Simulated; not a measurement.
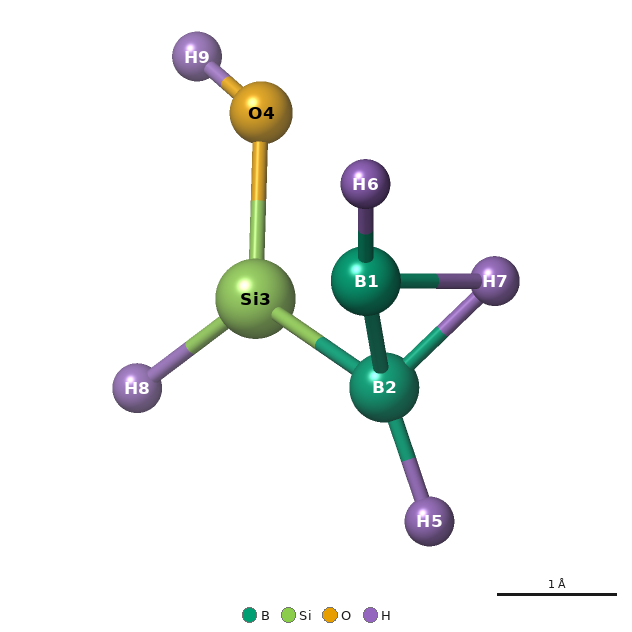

Orthographic view with a scale bar. Charge +1, singlet. The computed structure is the end point of a PBE0-D4/def2-TZVP optimisation. No frequency run is at hand to confirm it as a minimum.

Reconstruct the coordinates (Å) as seen: x to the right, y up, z towards the viewer, origin at the mean of the atomic positions.

```xyz
9
B2H5OSi
B    0.38  -0.02   1.68
B    0.53  -0.91   0.45
Si  -0.55  -0.17  -0.95
O   -0.51   1.40  -1.23
H    0.91  -2.04   0.41
H    0.37   0.80   2.53
H    1.46  -0.02   0.73
H   -1.55  -0.92  -1.74
H   -1.04   1.87  -1.87
```

The PBE0-D4/def2-TZVP run behind this (9 atoms in its input) needed 48 s of wall time on 2 threads of Arm Neoverse V1. The host was shared, so the time is rough. The program was a development build.
